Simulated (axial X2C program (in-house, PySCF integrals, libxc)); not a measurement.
**Relativistic diatomic calculation for BeLi⁺**

BeLi⁺, single determinant with Ω = 0. Computed at this level: B3LYP, two-component X2C with atomic mean-field Coulomb and Gaunt terms, Be dyall-cv3z, Li dyall-cv3z (cores contracted) (axial X2C program (in-house, PySCF integrals, libxc)).

**Results in brief**

- outcome: converged
- bond length rₑ: 2.587 Å
- ωₑ: 329.7 cm⁻¹
- energy at the minimum: −21.98844 hartree
- depth below the fragments: 0.71 eV
- hardware: 1 thread of Arm Neoverse V2, 24 GiB of memory available, shared host
- wall time: 0.8 s
- peak memory: 0.23 GiB

**Input**
```
{"zs": [4, 3], "q": 1, "bas": ["dyall-cv3z", "dyall-cv3z"], "levels": ["PBE0", "HF", "B3LYP"], "cc": true, "r0": 2.35, "thr": -2.0, "nmax": 90, "npts": 10, "nst": 2, "ntry": 6}
```

The line is the task of a batch: nuclear charges, charge, bases, the levels to run, a first guess of the distance and further settings. This report covers B3LYP with spin-orbit coupling. The log is that of the reference distance 2.601 Å.

Launched within a batch (the task file carries these settings):
```bash
python <driver script> task.json out
```

**The program's output**
```
two-component X2C + atomic mean field  B3LYP
basis functions 95  fitting functions 435  grid points 4365
iter        total energy     max residual
   1        -21.988118765     2.45e-02
   2        -21.988434595     5.92e-04
   3        -21.988436975     1.70e-04
   4        -21.988437131     3.58e-05
   5        -21.988437146     1.31e-05
   6        -21.988437146     1.12e-06
converged
one-electron -32.20706848  Coulomb 12.25414995  exact exchange -0.86395217  xc functional -3.61249749  nuclear repulsion 2.44141735  atomic mean-field constant -0.00048631
```

**The points of the curve**

```tsv
R (Å)	E (hartree)	dipole (D; origin at the first atom, positive when the second is positive)	highest filled (eV)	lowest empty (eV)
2.263	−21.984056	7.03	−12.45	−7.51
2.367	−21.986644	7.49	−12.30	−7.46
2.445	−21.987754	7.85	−12.19	−7.43
2.523	−21.988314	8.23	−12.08	−7.39
2.601	−21.988437	8.61	−11.97	−7.35
2.692	−21.988159	9.07	−11.84	−7.30
2.783	−21.987540	9.54	−11.72	−7.25
2.900	−21.986395	10.16	−11.56	−7.19
3.043	−21.984663	10.93	−11.37	−7.13
3.251	−21.981858	12.09	−11.10	−7.04
```

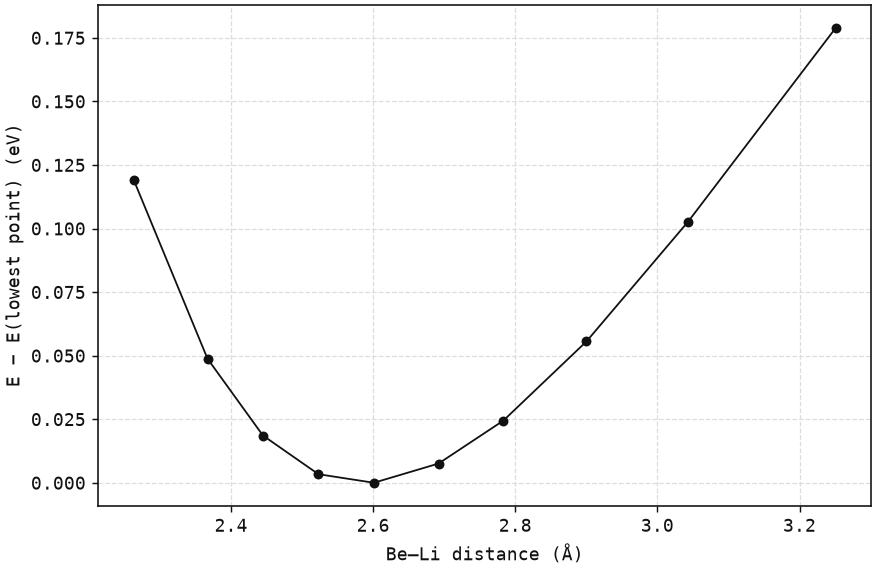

*Energy at 10 bond lengths, for one set of occupations held fixed; the line joins the points.*

A polynomial of degree 6 through 9 points gives rₑ = 2.587 Å, ωₑ = 329.7 cm⁻¹, ωₑxₑ = 4.8 cm⁻¹ and Bₑ = 0.6383 cm⁻¹. The minimum lies 0.71 eV below Be + Li⁺, each computed as one determinant at the same level.

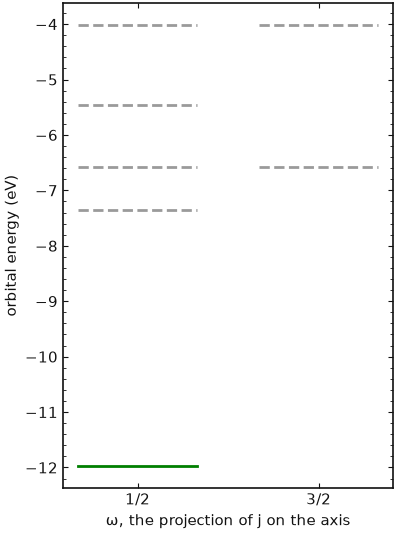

*Orbital energies near the frontier at 2.60 Å, filled (solid) and empty (dashed); the Kramers partners at −ω are degenerate and not drawn.*

The highest filled spinor (1/2; 66 % Be s, 16 % Li p) lies at −11.97 eV, the lowest empty one (1/2; 72 % Be p, 16 % Li s) at −7.35 eV.
